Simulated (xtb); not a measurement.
Geometry relaxation of CH3FS2Si (part 4 of 4)

The same run, continued: CH3FS2Si; GFN1-xTB (xtb 6.7.1). 

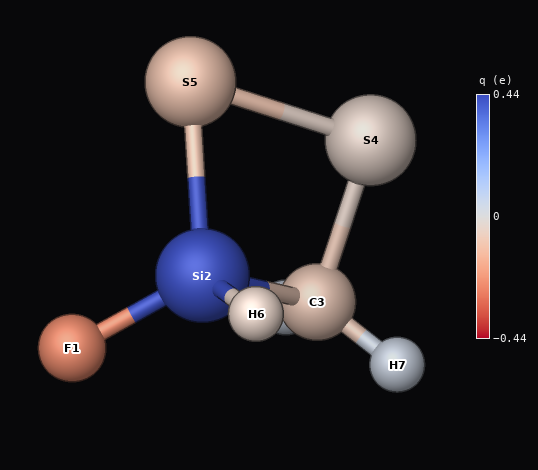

*Mulliken charges, as the colour of each atom (ball-and-stick view, seen at a tilt; atoms are numbered from 1 in the order of the input).*

By element: F −0.24, Si +0.42, C −0.08, S −0.09 to −0.04 and H −0.04 to +0.04 e.

This output came from the following input.

Input file (struc.xyz)
```
8
start
F     -1.90060     0.99754    -0.71668
Si    -0.49538     0.84300     0.30978
C      0.23204    -0.90981    -0.00121
S      1.89234    -0.46111    -0.56724
S      1.14489     1.49000    -0.72681
H     -0.82546     1.27947     1.57018
H      0.22181    -1.52191     0.98587
H     -0.25480    -1.47990    -0.76296
```

Command:
```bash
xtb struc.xyz --chrg 0 --gfn1 --opt normal | tee xtb.out
```

Results in brief

```csv
quantity,value
outcome,converged
electrons treated,30
total energy,−18.228873 hartree
dispersion energy,−0.003598 hartree
basis functions,44
HOMO,−10.57 eV
LUMO,−7.29 eV
dipole moment,1.62 D
hardware,"1 thread of Intel Xeon @ 2.50GHz (Skylake/Cascade Lake), 189 GiB of memory available, shared host"
peak memory,0.072 GiB
```

Remarks

Settings noted for this run: method = gfn1-xtb; task = optimise; opt_level = normal; x = {}; partner = base.

The xtb run behind this (8 atoms in its input) took 0.34 s (wall time) on one thread of Intel Xeon at 2.5 GHz (Skylake/Cascade Lake). The machine was shared with other jobs.
